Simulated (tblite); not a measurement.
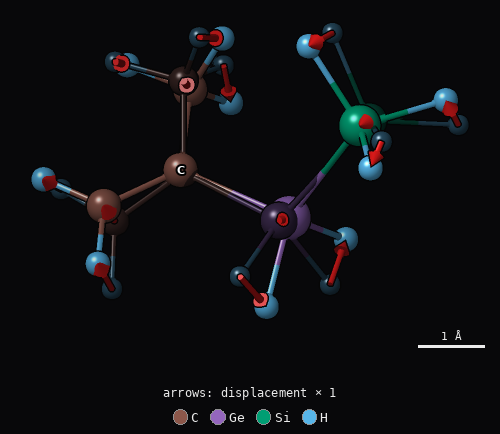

A relaxation of C$_{3}$H$_{10}$GeSi. The starting structure is drawn faded, the final one solid; red arrows show the displacements, at their true length. The two geometries are superimposed by the best rigid fit.

Style: ball-and-stick. Shown from a free direction.

Method: GFN2-xTB geometry optimisation, gas phase in tblite. 

### Atoms of which element are displaced furthest, and by how much?

Hydrogen: up to 1.07 Å, against 0.65 Å for carbon.

### Describe the change and its energy.

The largest move after the best rigid fit is that of an H atom, 1.07 Å. Largest moves by element: H 1.07 Å, C 0.65 Å, Si 0.36 Å, Ge 0.30 Å. Near-neighbour distances that change, for instance: Ge–Si 2.278 → 2.343 Å, C–Ge 1.910 → 1.967 Å, Ge–H 1.566 → 1.511 Å, C–H 1.132 → 1.089 Å. Among the angles between lasting bonds that change: Si–Ge–H 106.9° → 114.8°, H–C–H 121.4° → 116.1°, H–C–H 104.0° → 108.8°. Among other motions, groups turn about C–Ge by about 55°. The energy falls by 38.9 kJ/mol in 136 geometry steps.

Time and hardware: the GFN2-xTB geometry optimisation behind this (15 atoms in its input) took 0.89 s on one thread of Arm Neoverse V1, with a peak memory of 0.18 GiB. The host was shared with other jobs, which can slow a run.
